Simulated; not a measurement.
# Counting the atoms in a cell of RhSb

RhSb, cubic, space group F4̄3m (No. 216); a = 5.821 Å. This is the relaxed structure, by PBEsol.

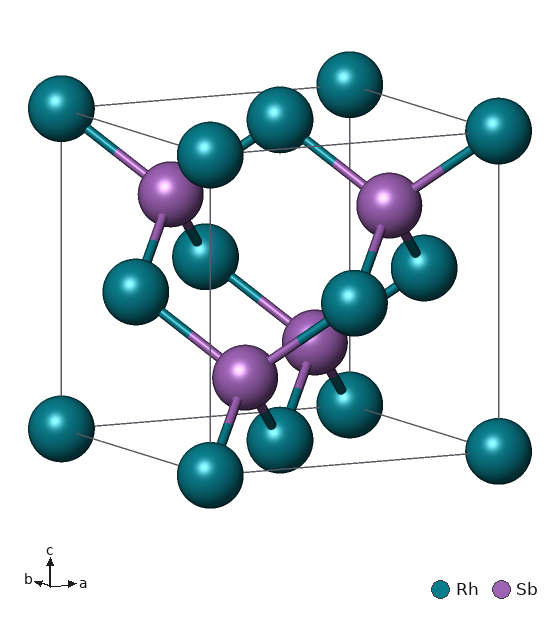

An atom on a face belongs half to this cell, one on an edge a quarter and one at a corner an eighth, since the neighbouring cells share it. That gives:

| element | place | drawn | share of each | atoms |
| --- | --- | --- | --- | --- |
| Rh | at a corner | 8 | 1/8 | 1 |
| Rh | on a face | 6 | 1/2 | 3 |
| Sb | inside | 4 | 1 | 4 |

So the cell holds 4 Rh and 4 Sb, which is four formula units of RhSb.

Its volume is 197.24 Å³ and the atoms in it weigh 898.66 u, so the density is 898.66 × 1.6605 / 197.24 = 7.57 g/cm³.

The structure was constructed for the calculation and doesn't come from an experiment.

The run (cell relaxation, PBEsol, SbRh, 2 atoms, k-mesh 12×12×12, cutoff 420 eV) took 8.1 s on 2 threads of Arm Neoverse V1, shared host.
